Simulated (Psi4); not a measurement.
**One shape, several levels: CH2N2 (methanediimine)**

Aim: a comparison of 5 runs (HF/STO-3G, B3LYP/6-31G*, DSD-PBEP86/def2-TZVP, TPSSh/def2-TZVP, MP3/def2-TZVP) of CH2N2 (methanediimine). 

The calculation is run with Psi4 1.11.

### 1 The system as given

CH2N2 has 5 atoms, charge 0, and is taken as a singlet. As SMILES, `N=C=N`. The N1–H4 distance was set to 1.818 Å, away from the relaxed value. At this shape a bond of the SMILES string is far longer than usual.

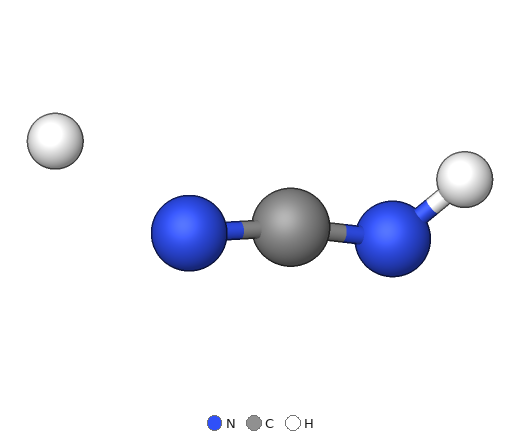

The structure, seen from a chosen angle (nitrogen blue, carbon grey, hydrogen white).

### 2 Energy and forces at HF/STO-3G (run 1)

ch2n2.xyz

```xyz
5
CH2N2
N     -0.787089    -0.852786     0.146720
C      0.427831    -0.795306     0.106050
N      1.633241    -0.901566    -0.023260
H     -1.767940     0.622550    -0.262140
H      2.237651    -0.695626     0.759470
```

job.py

```python
import psi4

psi4.set_memory(2200000000)
psi4.set_num_threads(1)
psi4.set_output_file('psi4.out', False)

with open('ch2n2.xyz') as f:
    atoms = ''.join(f.readlines()[2:])
molecule = psi4.geometry('0 1\n' + atoms + 'symmetry c1\nno_reorient\nno_com')

psi4.set_options({
    'basis': 'STO-3G',
    'reference': 'rhf',
    'puream': True,
    'e_convergence': 1e-09,
    'd_convergence': 1e-08,
    'scf_type': 'pk',
})

result, w = psi4.gradient('scf', return_wfn=True)
psi4.oeprop(w, 'WIBERG_LOWDIN_INDICES', 'MAYER_INDICES', 'MULLIKEN_CHARGES')
print('gradient / Eh bohr^-1')
print(result.np.round(6))
print(f'energy = {w.energy():.10f} Eh')
for k, v in sorted(psi4.core.scalar_variables().items()):
    print(f'{k:45s} {v:18.10f}')
```

Launch:

```bash
$ python job.py
```

psi4.out:

```text
[...]
  Running in c1 symmetry.
[...]
  Nuclear repulsion =   58.078420079110721
[...]
  Multiplicity = 1
[...]
  Nalpha       = 11
  Nbeta        = 11
[...]
    Number of basis functions: 17
[...]
   @RHF iter   1:  -145.63902394082413   -1.62837e+00   2.28534e-02 DIIS/ADIIS
[...]
   @RHF iter  14:  -145.75015055525205   -7.38964e-13   9.53092e-09 DIIS
[...]
    Orbital Energies [Eh]
    ---------------------
    Doubly Occupied:
       1A    -15.360428     2A    -15.352429     3A    -11.148236
       4A     -1.219275     5A     -1.111995     6A     -0.707647
       7A     -0.530385     8A     -0.509862     9A     -0.497763
      10A     -0.325807    11A     -0.281684
[...]
  @RHF Final Energy:  -145.75015055525205
   => Energetics <=
    Nuclear Repulsion Energy =             58.0784200791107210
    One-Electron Energy =                -313.5661211878714880
    Two-Electron Energy =                 109.7375505535087257
    Total Energy =                       -145.7501505552520484
[...]
 Multipole Moments:
 ------------------------------------------------------------------------------------
     Multipole            Electronic (a.u.)      Nuclear  (a.u.)        Total (a.u.)
 ------------------------------------------------------------------------------------
 L = 1.  Multiply by 2.5417464519 to convert [e a0] to [Debye]
 Dipole X            :        -16.8472322           16.9314944            0.0842623
 Dipole Y            :         33.1406183          -32.3622704            0.7783479
 Dipole Z            :         -3.3728060            3.7753893            0.4025834
 Magnitude           :                                                    0.8803402
[...]
  -Total Gradient:
     Atom            X                  Y                   Z
    ------   -----------------  -----------------  -----------------
       1        0.125746273473    -0.079210416287     0.020770910790
       2        0.016726269963    -0.030612130441    -0.006781835996
       3       -0.046020824343     0.014252234981     0.040952627906
       4       -0.084609838529     0.102322444758    -0.027407867646
       5       -0.011841880564    -0.006752133011    -0.027533835054
[...]
  Mulliken Charges: (a.u.)
   Center  Symbol    Alpha    Beta     Spin     Total
       1     N     3.61965  3.61965  0.00000 -0.23930
       2     C     2.87520  2.87520  0.00000  0.24959
       3     N     3.67287  3.67287  0.00000 -0.34574
       4     H     0.43764  0.43764  0.00000  0.12472
       5     H     0.39464  0.39464  0.00000  0.21073
   Total alpha = 11.00000, Total beta = 11.00000, Total charge =  0.00000
  Mayer Bond Indices:
[...]
```

On the terminal:

```text
gradient / Eh bohr^-1
[[ 0.125746 -0.07921   0.020771]
 [ 0.016726 -0.030612 -0.006782]
 [-0.046021  0.014252  0.040953]
 [-0.08461   0.102322 -0.027408]
 [-0.011842 -0.006752 -0.027534]]
energy = -145.7501505553 Eh
CURRENT ENERGY                                   -145.7501505553
CURRENT REFERENCE ENERGY                         -145.7501505553
DD SOLVATION ENERGY                                 0.0000000000
HF KINETIC ENERGY                                 144.7888276815
HF POTENTIAL ENERGY                              -290.5389782367
HF TOTAL ENERGY                                  -145.7501505553
HF VIRIAL RATIO                                     2.0066394824
NUCLEAR REPULSION ENERGY                           58.0784200791
ONE-ELECTRON ENERGY                              -313.5661211879
PCM POLARIZATION ENERGY                             0.0000000000
PE ENERGY                                           0.0000000000
SCF ITERATION ENERGY                             -145.7501505553
SCF ITERATIONS                                     14.0000000000
SCF TOTAL ENERGY                                 -145.7501505553
TWO-ELECTRON ENERGY                               109.7375505535
```

Wall time 1.2 s (1 thread of Intel Xeon 6975P-C (Granite Rapids), shared host); peak memory 0.18 GiB.

### 3 The energy at B3LYP/6-31G(d) (spherical functions) (run 2)

job.json

```json
{
  "schema_name": "qcschema_input",
  "schema_version": 1,
  "molecule": {
    "schema_name": "qcschema_molecule",
    "schema_version": 2,
    "symbols": ["N", "C", "N", "H", "H"],
    "geometry": [-1.48738265, -1.61153198, 0.27726062, 0.80848342, -1.50291053, 0.20040546, 3.08637819, -1.70371282, -0.04395503, -3.3409224, 1.176449, -0.49537281, 4.22854755, -1.31454263, 1.4351903],
    "molecular_charge": 0,
    "molecular_multiplicity": 1,
    "fix_symmetry": "c1",
    "fix_com": true,
    "fix_orientation": true
  },
  "driver": "energy",
  "model": {
    "method": "b3lyp",
    "basis": "6-31G*"
  },
  "keywords": {
    "puream": true,
    "e_convergence": 1e-09,
    "d_convergence": 1e-08,
    "scf_type": "pk",
    "dft_radial_points": 99,
    "dft_spherical_points": 590
  }
}
```

Launch:

```bash
$ psi4 --qcschema job.json -n 1 --memory 2200MB
```

stdout:

```text
[...]
  Running in c1 symmetry.
[...]
  Nuclear repulsion =   58.078420034560793
[...]
  Multiplicity = 1
[...]
  Nalpha       = 11
  Nbeta        = 11
[...]
    Number of basis functions: 46
[...]
   @RKS iter   1:  -148.26734372181170   -1.38118e-01   1.70330e-02 ADIIS/DIIS
[...]
   @RKS iter  13:  -148.64668197101312   -7.95808e-13   2.38699e-09 DIIS
[...]
    Orbital Energies [Eh]
    ---------------------
    Doubly Occupied:
       1A    -14.374777     2A    -14.361913     3A    -10.283871
       4A     -0.966376     5A     -0.888461     6A     -0.588460
       7A     -0.434607     8A     -0.414603     9A     -0.401616
      10A     -0.283965    11A     -0.280464
[...]
  @RKS Final Energy:  -148.64668197101312
   => Energetics <=
    Nuclear Repulsion Energy =             58.0784200345607928
    One-Electron Energy =                -315.3713198538275719
    Two-Electron Energy =                 124.6628167644791461
    DFT Exchange-Correlation Energy =     -16.0165989162254796
    Empirical Dispersion Energy =           0.0000000000000000
    VV10 Nonlocal Energy =                  0.0000000000000000
    Total Energy =                       -148.6466819710131233
[...]
 Multipole Moments:
 ------------------------------------------------------------------------------------
     Multipole            Electronic (a.u.)      Nuclear  (a.u.)        Total (a.u.)
 ------------------------------------------------------------------------------------
 L = 1.  Multiply by 2.5417464519 to convert [e a0] to [Debye]
 Dipole X            :        -16.6143695           16.9314944            0.3171249
 Dipole Y            :         33.0602273          -32.3622704            0.6979569
 Dipole Z            :         -3.3544137            3.7753894            0.4209757
 Magnitude           :                                                    0.8746042
[...]
```

The result, in JSON:

```text
{
 "driver": "energy",
 "model": {
  "method": "b3lyp",
  "basis": "6-31G*"
 },
 "success": true,
 "return_result": -148.64668197101312,
 "properties": {
  "calcinfo_nbasis": 46,
  "calcinfo_nmo": 46,
  "calcinfo_nalpha": 11,
  "calcinfo_nbeta": 11,
  "calcinfo_natom": 5,
  "nuclear_repulsion_energy": 58.07842003456079,
  "return_energy": -148.64668197101312,
  "scf_one_electron_energy": -315.3713198538276,
  "scf_two_electron_energy": 124.66281676447915,
  "scf_xc_energy": -16.01659891622548,
  "scf_dipole_moment": [0.31712492225266686, 0.69795686891689, 0.4209757008788433],
  "scf_total_energy": -148.64668197101312,
  "scf_iterations": 13
 }
}
```

It took 5.1 s on 1 thread of Intel Xeon 6975P-C (Granite Rapids), shared host; peak memory 0.56 GiB.

Run 3 isn't shown in full; the table further down has it.

### 4 The energy at TPSSh/def2-TZVP (run 4)

input.inp

```
memory 2200 mb

molecule geom {
  0 1
  N     -0.787089    -0.852786     0.146720
  C      0.427831    -0.795306     0.106050
  N      1.633241    -0.901566    -0.023260
  H     -1.767940     0.622550    -0.262140
  H      2.237651    -0.695626     0.759470
  symmetry c1
  no_reorient
  no_com
}

set globals {
  basis                def2-TZVP
  puream               true
  e_convergence        1e-09
  d_convergence        1e-08
  scf_type             pk
  dft_radial_points    99
  dft_spherical_points 590
}

energy("tpssh")
print_variables()
```

Launch:

```bash
$ psi4 input.inp input.out -n 1
```

input.out:

```text
[...]
  Running in c1 symmetry.
[...]
  Nuclear repulsion =   58.078420079110721
[...]
  Multiplicity = 1
[...]
  Nalpha       = 11
  Nbeta        = 11
[...]
    Number of basis functions: 105
[...]
   @RKS iter   1:  -148.24356258414193   -9.45508e-02   8.85515e-03 DIIS/ADIIS
[...]
   @RKS iter  13:  -148.71954459638030   -1.52056e-11   4.86758e-09 DIIS
[...]
    Orbital Energies [Eh]
    ---------------------
    Doubly Occupied:
       1A    -14.290195     2A    -14.280259     3A    -10.202212
       4A     -0.945803     5A     -0.868185     6A     -0.570838
       7A     -0.424627     8A     -0.403298     9A     -0.389961
      10A     -0.276875    11A     -0.275754
[...]
  @RKS Final Energy:  -148.71954459638030
   => Energetics <=
    Nuclear Repulsion Energy =             58.0784200791107210
    One-Electron Energy =                -315.4585913066888452
    Two-Electron Energy =                 126.5738039217087163
    DFT Exchange-Correlation Energy =     -17.9131772905109230
    Empirical Dispersion Energy =           0.0000000000000000
    VV10 Nonlocal Energy =                  0.0000000000000000
    Total Energy =                       -148.7195445963803309
[...]
 Multipole Moments:
 ------------------------------------------------------------------------------------
     Multipole            Electronic (a.u.)      Nuclear  (a.u.)        Total (a.u.)
 ------------------------------------------------------------------------------------
 L = 1.  Multiply by 2.5417464519 to convert [e a0] to [Debye]
 Dipole X            :        -16.6407377           16.9314944            0.2907568
 Dipole Y            :         33.0465974          -32.3622704            0.6843270
 Dipole Z            :         -3.3960052            3.7753893            0.3793841
 Magnitude           :                                                    0.8347307
[...]
```

Wall time 23 s (1 thread of Intel Xeon 6975P-C (Granite Rapids), shared host); peak memory 1.1 GiB.

### 5 A single-point energy at MP3/def2-TZVP (run 5)

input.json

```json
{
 "schema_name": "qcschema_input",
 "schema_version": 1,
 "molecule": {
  "schema_name": "qcschema_molecule",
  "schema_version": 2,
  "symbols": ["N", "C", "N", "H", "H"],
  "geometry": [-1.48738265, -1.61153198, 0.27726062, 0.80848342, -1.50291053, 0.20040546, 3.08637819, -1.70371282, -0.04395503, -3.3409224, 1.176449, -0.49537281, 4.22854755, -1.31454263, 1.4351903],
  "molecular_charge": 0,
  "molecular_multiplicity": 1,
  "fix_symmetry": "c1",
  "fix_com": true,
  "fix_orientation": true
 },
 "driver": "energy",
 "model": {
  "method": "mp3",
  "basis": "def2-TZVP"
 },
 "keywords": {
  "reference": "rhf",
  "puream": true,
  "e_convergence": 1e-09,
  "d_convergence": 1e-08,
  "scf_type": "pk",
  "num_frozen_docc": 3,
  "mp_type": "conv"
 }
}
```

Launch:

```bash
$ psi4 --qcschema input.json -n 1 --memory 2200MB
```

stdout:

```text
[...]
  Running in c1 symmetry.
[...]
  Nuclear repulsion =   58.078420034560793
[...]
  Multiplicity = 1
[...]
  Nalpha       = 11
  Nbeta        = 11
[...]
    Number of basis functions: 105
[...]
   @RHF iter   1:  -147.63734580716425   -8.54936e-01   4.87039e-03 ADIIS/DIIS
[...]
   @RHF iter  14:  -147.80012568637193   -4.77201e-11   9.18630e-09 DIIS
[...]
    Orbital Energies [Eh]
    ---------------------
    Doubly Occupied:
       1A    -15.615493     2A    -15.588448     3A    -11.352392
       4A     -1.283431     5A     -1.185225     6A     -0.779872
       7A     -0.612522     8A     -0.582643     9A     -0.566270
      10A     -0.426383    11A     -0.386770
[...]
  @RHF Final Energy:  -147.80012568637193
   => Energetics <=
    Nuclear Repulsion Energy =             58.0784200345607928
    One-Electron Energy =                -314.9981955858049787
    Two-Electron Energy =                 109.1196498648722866
    Total Energy =                       -147.8001256863718993
[...]
 Multipole Moments:
 ------------------------------------------------------------------------------------
     Multipole            Electronic (a.u.)      Nuclear  (a.u.)        Total (a.u.)
 ------------------------------------------------------------------------------------
 L = 1.  Multiply by 2.5417464519 to convert [e a0] to [Debye]
 Dipole X            :        -16.8293708           16.9314944            0.1021237
 Dipole Y            :         33.2254913          -32.3622704            0.8632209
 Dipole Z            :         -3.3785485            3.7753894            0.3968408
 Magnitude           :                                                    0.9555429
[...]
	SCS-MP2 Total Energy (a.u.)        :  -148.35871432425148
	SOS-MP2 Total Energy (a.u.)        :  -148.35345673398254
[...]
	SOS-PI-MP2 Total Energy (a.u.)     :  -148.39602066072180
[...]
	MP2 Total Energy (a.u.)            :  -148.36922950478944
[...]
	SCS-MP3 Total Energy (a.u.)        :  -148.35919227859387
[...]
	MP3 Total Energy (a.u.)            :  -148.37114132215896
[...]
```

The result, in JSON:

```text
{
 "driver": "energy",
 "model": {
  "method": "mp3",
  "basis": "def2-TZVP"
 },
 "success": true,
 "return_result": -148.37114132215896,
 "properties": {
  "calcinfo_nbasis": 105,
  "calcinfo_nmo": 105,
  "calcinfo_nalpha": 11,
  "calcinfo_nbeta": 11,
  "calcinfo_natom": 5,
  "nuclear_repulsion_energy": 58.07842003456079,
  "return_energy": -148.37114132215896,
  "scf_one_electron_energy": -314.998195585805,
  "scf_two_electron_energy": 109.11964986487229,
  "scf_dipole_moment": [0.10212369899364404, 0.8632208610843151, 0.3968408480074155],
  "scf_total_energy": -147.80012568637193,
  "scf_iterations": 14,
  "mp2_same_spin_correlation_energy": -0.14346455102473157,
  "mp2_opposite_spin_correlation_energy": -0.4256392673927728,
  "mp2_singles_energy": 0.0,
  "mp2_doubles_energy": -0.5691038184175043,
  "mp2_correlation_energy": -0.569103818417517,
  "mp2_total_energy": -148.36922950478944
 }
}
```

Run time: 9.6 s. Hardware: 1 thread of Intel Xeon 6975P-C (Granite Rapids), shared host; peak memory 1.4 GiB.

### 6 Overview of the runs

```tsv
run	level	task	properties	energy (Eh)	dipole moment (D)	HOMO energy (eV)	LUMO energy (eV)	wall time
1	HF/STO-3G	gradient	(wiberg, mayer, mulliken)	-145.750151	2.24	-7.67	2.98	1.2 s
2	B3LYP/6-31G* (spherical functions)	energy	–	-148.646682	2.22	-7.63	-3.83	5.1 s
3	DSD-PBEP86/def2-TZVP (density fitting for correlation)	energy	–	-148.452926	–	-9.72	-1.96	11 s
4	TPSSh/def2-TZVP	energy	–	-148.719545	2.12	-7.50	-4.33	23 s
5	MP3/def2-TZVP	energy	–	-148.371141	–	-10.52	-0.61	9.6 s
```

### 7 Results

| quantity | value |
| --- | --- |
| run 5: total energy | -148.37114 Eh |
| run 5: HOMO energy (Hartree–Fock orbitals) | -10.52 eV |
| run 5: LUMO energy (Hartree–Fock orbitals) | -0.61 eV |
| run 5: HOMO–LUMO gap (Hartree–Fock orbitals) | 9.92 eV |
| run 5: correlation energy (3 core orbitals frozen) | -571.0 mEh |

What this shows: Over runs 1, 2, 4 the dipole moment (its size) runs from 2.12 D (TPSSh/def2-TZVP) to 2.24 D (HF/STO-3G). The two ends differ in method and basis. Over runs 1, 2, 3, 4 the HOMO–LUMO gap runs from 3.18 eV (TPSSh/def2-TZVP) to 10.64 eV (HF/STO-3G). Totals of different functionals can't be ranked against each other. In run 1 the basis is minimal, so the values are rough. In runs 1, 2, 3, 4, 5 a closed-shell determinant meets a far-stretched bond, which it describes badly. All runs together took 50 s, the longest 23 s.
